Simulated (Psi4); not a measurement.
# BH (SMILES [BH]) at AQCC/pcSseg-1 (sfX2C, density fitting)

Aim: the energy change on altering one bond length of BH at AQCC/pcSseg-1 (sfX2C, density fitting), from 2 runs. 

The results are computed with Psi4 1.11.

1 further run of the same task is left out (set aside as unsound or not needed).

### 1 The structure to begin with

BH: 2 atoms, total charge 0, spin state singlet. SMILES: `[BH]`. Geometry: the measured bond length.

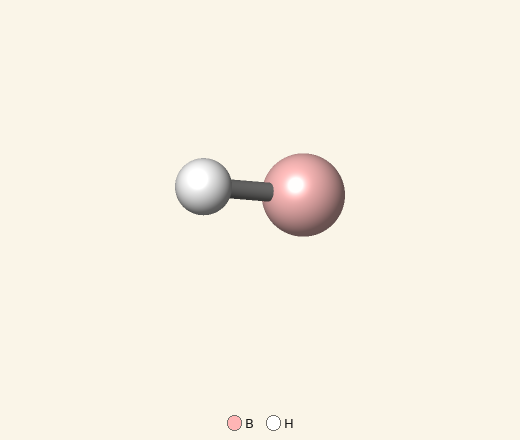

Viewed from a chosen angle; boron pink, hydrogen white.

### 2 A single-point energy at AQCC/pcSseg-1 (sfX2C, density fitting)

The input, bh.dat:

```
memory 1600 MB

molecule system {
  0 1
  B      0.00000000     0.00000000     0.00000000
  H      0.00000000     0.00000000     2.32889848
  units au
}

set globals {
  basis pcSseg-1
  reference rhf
  scf_type df
  freeze_core true
  relativistic x2c
}

result, w = energy('aqcc', return_wfn=True)
```

Started as:

```
$ psi4 -i bh.dat -o bh.out -n 1
```

bh.out:

```text
[...]
  Running in c2v symmetry.
[...]
  Nuclear repulsion =    2.146937723107621
[...]
  Multiplicity = 1
[...]
  Nalpha       = 3
  Nbeta        = 3
[...]
    Number of basis functions: 22
[...]
    WARNING: The X2C and Dirac Hamiltonians have substatially different eigenvalues!
             This is probably caused by the recontraction of the basis set.
[...]
   @DF-RHF iter   1:   -25.11801666048798   -6.60335e-01   5.36569e-03 DIIS/ADIIS
[...]
   @DF-RHF iter   8:   -25.12253058552606   -7.35412e-13   4.19139e-09 DIIS
[...]
    Orbital Energies [Eh]
    ---------------------
    Doubly Occupied:
       1A1    -7.680246     2A1    -0.648281     3A1    -0.345063
    Virtual:
       1B1     0.052778     1B2     0.052778     4A1     0.227137
       5A1     0.339357     2B1     0.425788     2B2     0.425788
       6A1     0.498464     7A1     0.819108     3B1     1.604857
       3B2     1.604857     1A2     1.748140     8A1     1.748140
       9A1     1.877725     4B2     2.173082     4B1     2.173082
      10A1     2.365534     5B2     2.508983     5B1     2.508983
      11A1     3.417664
[...]
  @DF-RHF Final Energy:   -25.12253058552606
   => Energetics <=
    Nuclear Repulsion Energy =              2.1469377231076212
    One-Electron Energy =                 -37.1917563666570743
    Two-Electron Energy =                   9.9222880580233888
    Total Energy =                        -25.1225305855260643
[...]
 Multipole Moments:
 ------------------------------------------------------------------------------------
     Multipole            Electronic (a.u.)      Nuclear  (a.u.)        Total (a.u.)
 ------------------------------------------------------------------------------------
 L = 1.  Multiply by 2.5417464519 to convert [e a0] to [Debye]
 Dipole X            :          0.0000000            0.0000000            0.0000000
 Dipole Y            :          0.0000000            0.0000000            0.0000000
 Dipole Z            :         -0.5011833            1.1570103            0.6558270
 Magnitude           :                                                    0.6558270
[...]
      * SCS-MP2 total energy:                  -25.190528385825
[...]
      * MP2 total energy:                      -25.181854506556
[...]
```

Run time: 2.1 s. Hardware: 1 thread of Intel Xeon 6975P-C (Granite Rapids), shared host; peak memory 0.18 GiB.

### 3 The distorted shape at the same level

The input, calc.dat:

```
memory 1600 mb

molecule molecule1 {
  0 1
  B     -0.030839    -0.065771     0.051760
  H      0.012223    -0.016780     1.244302
}

set basis pcSseg-1
set reference rhf
set scf_type df
set freeze_core true
set relativistic x2c

energy_value, wavefunction = energy("aqcc", return_wfn=True)
print_variables()
```

Started as:

```
$ psi4 calc.dat calc.out -n 1
```

calc.out:

```text
[...]
  Running in c2v symmetry.
[...]
  Nuclear repulsion =    2.215382987726022
[...]
  Multiplicity = 1
[...]
  Nalpha       = 3
  Nbeta        = 3
[...]
    Number of basis functions: 22
[...]
    WARNING: The X2C and Dirac Hamiltonians have substatially different eigenvalues!
             This is probably caused by the recontraction of the basis set.
[...]
   @DF-RHF iter   1:   -25.11784672012137   -6.54920e-01   5.31410e-03 DIIS/ADIIS
[...]
   @DF-RHF iter   8:   -25.12232158231875   -7.53175e-13   4.25516e-09 DIIS
[...]
    Orbital Energies [Eh]
    ---------------------
    Doubly Occupied:
       1A1    -7.674845     2A1    -0.657898     3A1    -0.343845
    Virtual:
       1B2     0.053700     1B1     0.053700     4A1     0.233158
       5A1     0.333155     2B2     0.426968     2B1     0.426968
       6A1     0.500128     7A1     0.846936     3B1     1.600962
       3B2     1.600962     1A2     1.750168     8A1     1.750168
       9A1     1.895366     4B2     2.179232     4B1     2.179232
      10A1     2.389625     5B1     2.540357     5B2     2.540357
      11A1     3.487734
[...]
  @DF-RHF Final Energy:   -25.12232158231875
   => Energetics <=
    Nuclear Repulsion Energy =              2.2153829877260223
    One-Electron Energy =                 -37.3222330279741072
    Two-Electron Energy =                   9.9845284579293274
    Total Energy =                        -25.1223215823187545
[...]
 Multipole Moments:
 ------------------------------------------------------------------------------------
     Multipole            Electronic (a.u.)      Nuclear  (a.u.)        Total (a.u.)
 ------------------------------------------------------------------------------------
 L = 1.  Multiply by 2.5417464519 to convert [e a0] to [Debye]
 Dipole X            :          0.0000000            0.0000000            0.0000000
 Dipole Y            :          0.0000000            0.0000000            0.0000000
 Dipole Z            :         -0.4206113            1.1212639            0.7006527
 Magnitude           :                                                    0.7006527
[...]
      * SCS-MP2 total energy:                  -25.190166949176
[...]
      * MP2 total energy:                      -25.181512830145
[...]
```

Wall time 1.9 s (1 thread of Intel Xeon 6975P-C (Granite Rapids), shared host); peak memory 0.19 GiB.

### 4 Results

Level: AQCC/pcSseg-1 (sfX2C, density fitting), 1 core orbital frozen.

| quantity | value |
| --- | --- |
| first shape: total energy | -25.20502 Eh |
| first shape: HOMO energy (Hartree–Fock orbitals) | -9.39 eV |
| first shape: LUMO energy (Hartree–Fock orbitals) | 1.44 eV |
| first shape: HOMO–LUMO gap (Hartree–Fock orbitals) | 10.83 eV |
| first shape: correlation energy (1 core orbital frozen) | -82.5 mEh |
| distorted shape: total energy | -25.20447 Eh |
| distorted shape: HOMO energy (Hartree–Fock orbitals) | -9.36 eV |
| distorted shape: LUMO energy (Hartree–Fock orbitals) | 1.46 eV |
| distorted shape: HOMO–LUMO gap (Hartree–Fock orbitals) | 10.82 eV |
| distorted shape: correlation energy (1 core orbital frozen) | -82.2 mEh |
| energy change with the B1–H2 bond shortened from 1.232 to 1.194 Å | 0.015 eV |

In words: With the B1–H2 bond shortened from 1.232 to 1.194 Å the energy rises by 0.01 eV (0.3 kcal/mol). The first shape isn't relaxed at this level, so the change isn't measured from a minimum.
